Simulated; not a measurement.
**Ligand exchange: SnH3(CH3) + C4H9NO → SnH3(NH2) + C5H10O**

Species: SnH3(CH3), singlet; C4H9NO (isobutyramide) `CC(C)C(N)=O`, singlet; SnH3(NH2), singlet; C5H10O (3-methyl-2-butanone) `CC(=O)C(C)C`, singlet. The partners trade CH3 for NH2: Sn–CH3 and C–NH2 bonds give way to Sn–NH2 and C–CH3.

Shapes, held fixed at every level: PBE0-D4/def2-TZVP. Flexible molecules stand in one conformer, not always the lowest. Programs: an electronic-structure code. Electronic energies: no zero-point or thermal term.

```
               level                    kind  ΔE (kJ/mol)  less CCSD(T)/def2-TZVPP
       HF/def2-TZVPP            Hartree–Fock        +45.3                     +2.4
r2SCAN-D4/def2-TZVPP                meta-GGA        +53.7                    +10.8
 B3LYP-D4/def2-TZVPP           global hybrid        +49.3                     +6.4
  wB97M-V/def2-TZVPP  range-separated hybrid        +47.6                     +4.7
  wB97X-V/def2-TZVPP  range-separated hybrid        +47.3                     +4.4
     CCSD/def2-TZVPP   coupled cluster or CI        +42.5                     -0.4
  CCSD(T)/def2-TZVPP   coupled cluster or CI        +42.9                      0.0
```

The highest level, CCSD(T)/def2-TZVPP, gives ΔE = +42.9 kJ/mol; the levels span +42.5 to +53.7. The column of differences is taken from that level and isn't an error. No measured value is set beside it here. For atoms past krypton def2 sets carry core potentials with scalar relativity. Correlated rows may include outer-core shells of Sn, which these sets cover unevenly.

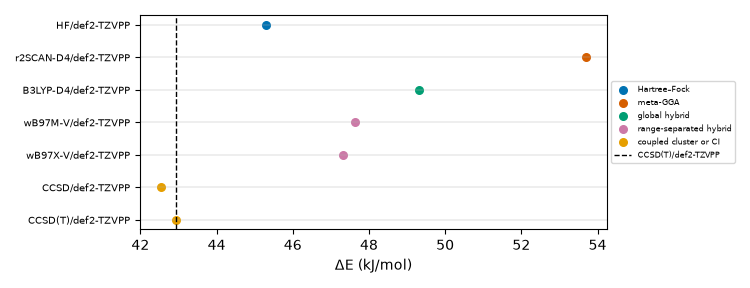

The values of the table, level by level.

Timing: 23 timed runs behind this (inputs of 7 to 16 atoms) needed 1.2 to 82 s of wall time each (median 6.5 s), on 2 threads of AMD EPYC 7R13 (where recorded), plus one NVIDIA H100 GPU for 11 of the runs. Some hosts and some GPUs were shared, and the program was a development build.
